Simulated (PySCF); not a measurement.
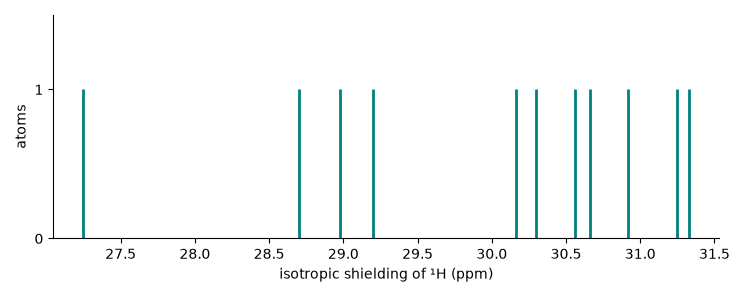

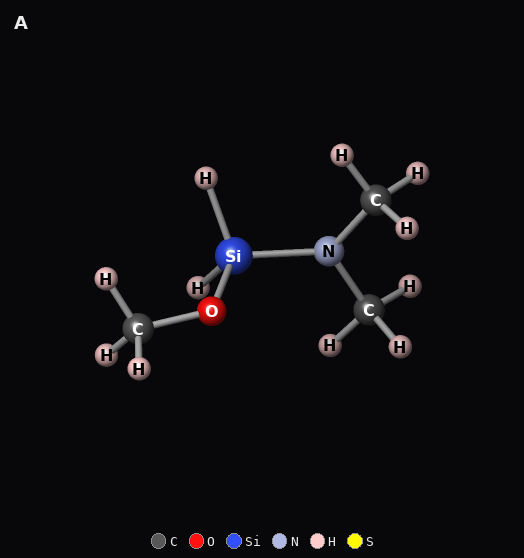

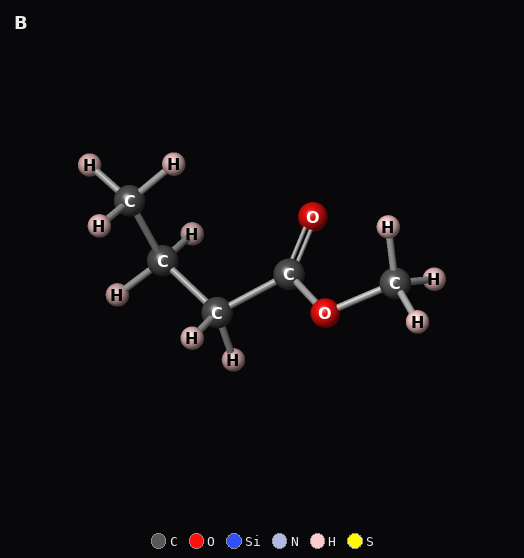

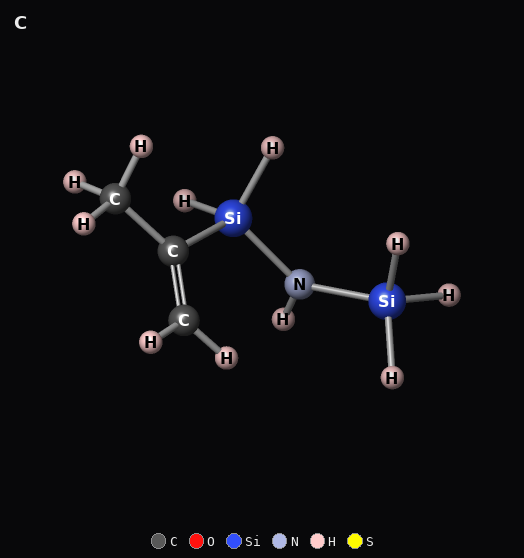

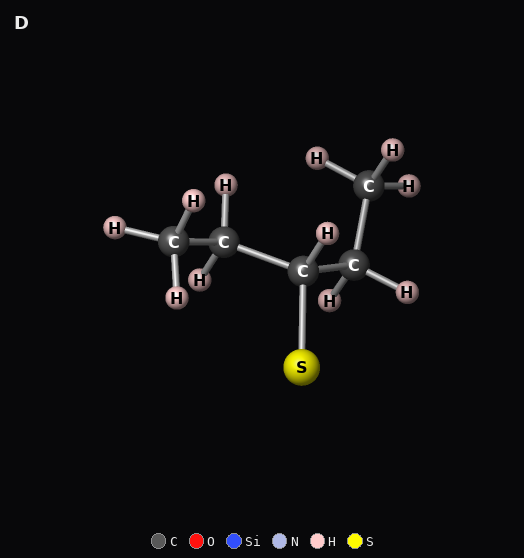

The sticks are computed shieldings of one of the molecules, for one fixed geometry (PBE0-D3(BJ)/def2-SVP) with near-equal lines merged to their mean. Low shielding means a high chemical shift. Method: GIAO PBE/pcSseg-1 NMR shielding, non-relativistic, gas phase (PySCF 2.14.0).

Match the spectrum to a structure.

Answer. D, `CCC([S-])CC`. Its 11 H atoms give lines at 27.25, 28.70, 28.98, 29.20, 30.17, 30.30, 30.56, 30.66, 30.92, 31.25, 31.33 ppm.

Time and hardware: 4 timed runs behind this (PBE/pcSseg-1 NMR shielding; inputs of 17 atoms) took 27 to 31 s of wall time each, on one thread (processor not recorded).
